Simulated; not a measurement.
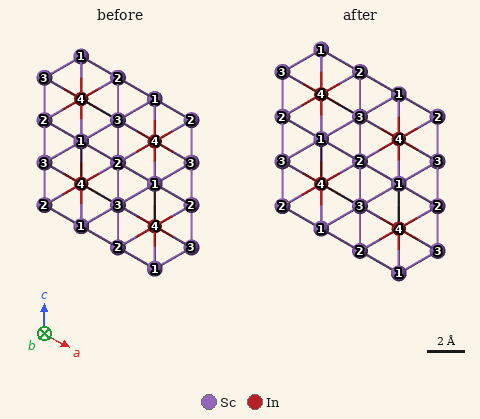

The structure of solid Sc$_{3}$In (a generated structure, set up in Im-3m) (coarse preliminary run) before (left) and after (right) a relaxation, at one scale.

Style: ball-and-stick. Shown: the cell of the calculation, along the b axis.

The calculation used DFT PBE, scalar-relativistic, plane waves, PAW. Settings: plane-wave cutoff 420 eV; k-point mesh 4 × 4 × 4; occupations gaussian; smearing width 0.1 eV; no spin polarisation; cell and atoms relaxed; force threshold 0.04 eV/Å; at most 70 steps.

**Describe what moved and what it gained.**

No atom moves by more than 0.005 Å relative to the cell. Cell: a = b = c 4.889 → 5.157 Å (+5.5 %). Volume +17.4 %. Among the contacts that change: Sc1–Sc2 2.823 → 2.978 Å, Sc1–In4 2.823 → 2.978 Å. The space group stays Im-3m (No. 229). After 2 accepted moves (3 points after the start) the energy has fallen by 92.5 meV per atom. All forces vanish by symmetry, so only the cell relaxes. Pressure: 8.53 GPa at the start and 0.16 GPa at the end. The SCF was repeated once at an unchanged geometry on a basis and grid sized afresh for the cell, which shifted the energy by 0.5 meV per atom at most.

Run time: the PBE cell relaxation behind this (4 atoms in its input) took 5.7 s of wall time on one thread of AMD EPYC 7R13 (Zen 3), with a peak memory of 0.43 GiB. Launch command: `dft run input.yaml --threads 1 --pin off --max-ram 2560MiB --backend cpu --events-out ev --progress --plain --runs-dir out`. The host was shared, and the program was a development build.
